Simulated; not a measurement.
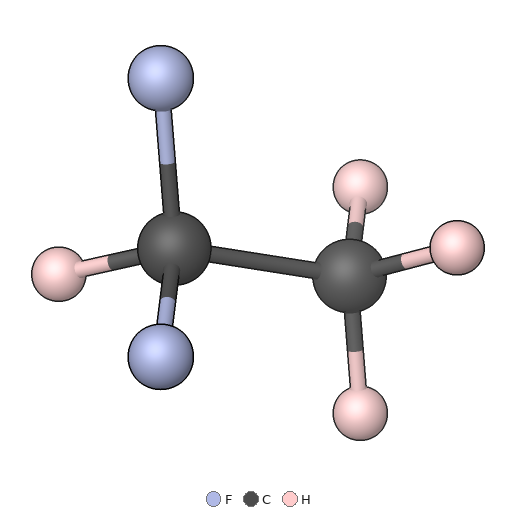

Rendered structure (ball-and-stick style). Every bond is drawn as one stick, whatever its order.

The geometry was computed by an optimisation with PBE0-D4/def2-TZVP.

> What is the molecular formula?

C2H4F2, 8 atoms: 2 carbon, 4 hydrogen and 2 fluorine.

> Count the bonded pairs by element.

4 C–H, 2 C–F, 1 C–C. Sticks follow a distance rule.

> How many sets of symmetry-equivalent atoms are there?

6: 2 F, 1 C, 1 H, 1 C, 2 H, 1 H.

> What is the point group of this geometry?

Cs.

More results for the same structure follow; atom numbers are the same in all pictures, views and colours differ.

## Geometry

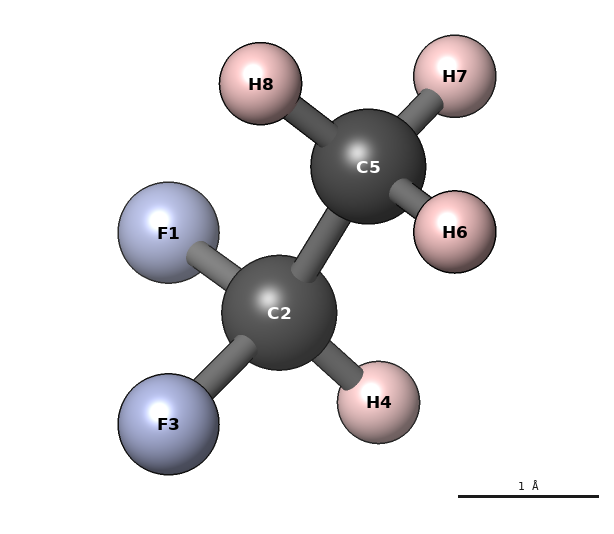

Numbered structure.

Give the bond lengths.

| bond | length (Å) |
| --- | --- |
| F1–C2 | 1.361 |
| C2–F3 | 1.361 |
| C2–H4 | 1.095 |
| C2–C5 | 1.497 |
| C5–H6 | 1.091 |
| C5–H7 | 1.091 |
| C5–H8 | 1.091 |

## Vibrations

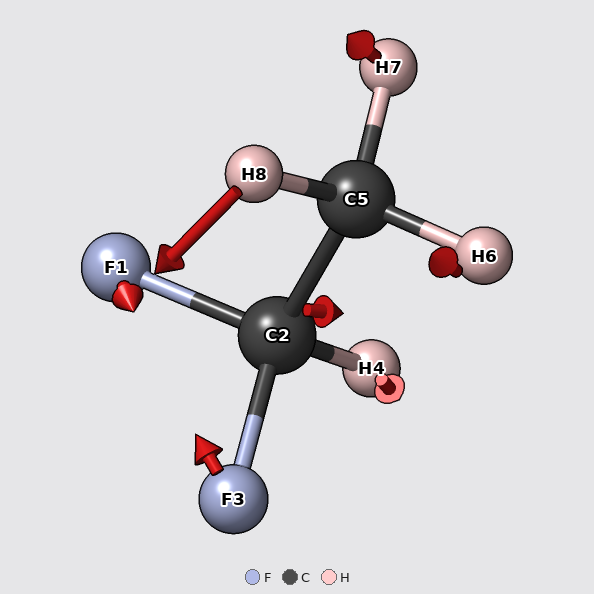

The arrows show one normal mode. Harmonic vibrations computed with RKS PBE0-D4/def2-TZVP at a stationary point of the same level.

> What kind of motion is it?

Mostly angle bending.

> Estimate its harmonic wavenumber.

573 cm⁻¹; it is mode 4 of 18 counted from the lowest.

## Dipole moment

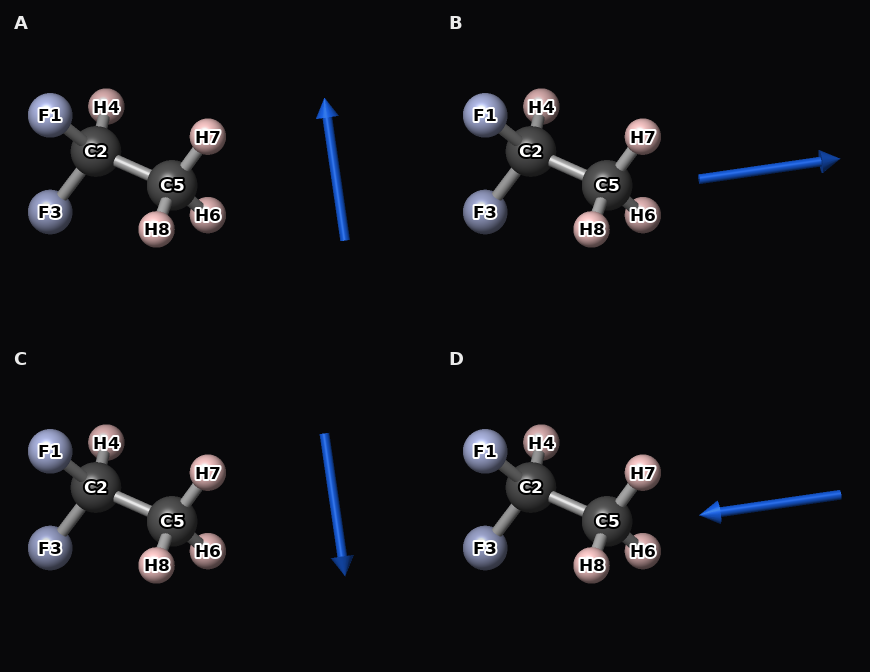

The same molecule four times, each with an arrow. Properties computed with RKS PBE0-D4/def2-TZVP.

> Which arrow points along the dipole moment, from the negative to the positive end?

B. The dipole moment is 2.19 D; it points from the side of F1, F3 to the side of H6, H7 (the outermost atoms at the two ends).

## Thermal motion

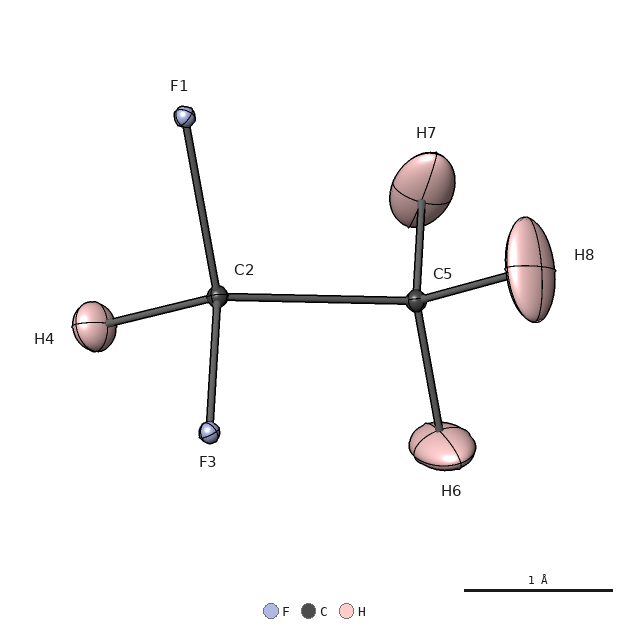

Displacement ellipsoids at the 50 % level, from the internal vibrations of the free molecule (harmonic, no overall translation or rotation; no half-axis is drawn under 0.075 Å). Vibrations computed with RKS PBE0-D4/def2-TZVP. Temperature: 298 K.

List U_eq and the three principal root-mean-square amplitudes for each kind of atom.

```csv
atom,U_eq (Å²),rms amplitudes (Å)
"F1, F3",0.00081,"0.018, 0.031, 0.034"
C2,0.0012,"0.032, 0.035, 0.037"
H4,0.0106,"0.080, 0.110, 0.115"
C5,0.0011,"0.019, 0.036, 0.040"
"H6, H7",0.0252,"0.078, 0.134, 0.227"
H8,0.0262,"0.072, 0.137, 0.234"
```

Wall-clock times with 8 atoms in the input: PBE0-D4/def2-TZVP, 50 s; PBE0-D4/def2-TZVP vibrational analysis, 2.2 min. They ran on 2 threads of Arm Neoverse N1. Launch command: `dft run in.yaml --threads 2 --pin off --events-out ev --progress --plain --max-ram 4352MiB`. Each time covers all that its run computed. The hosts were shared with other jobs. The program was a development build.
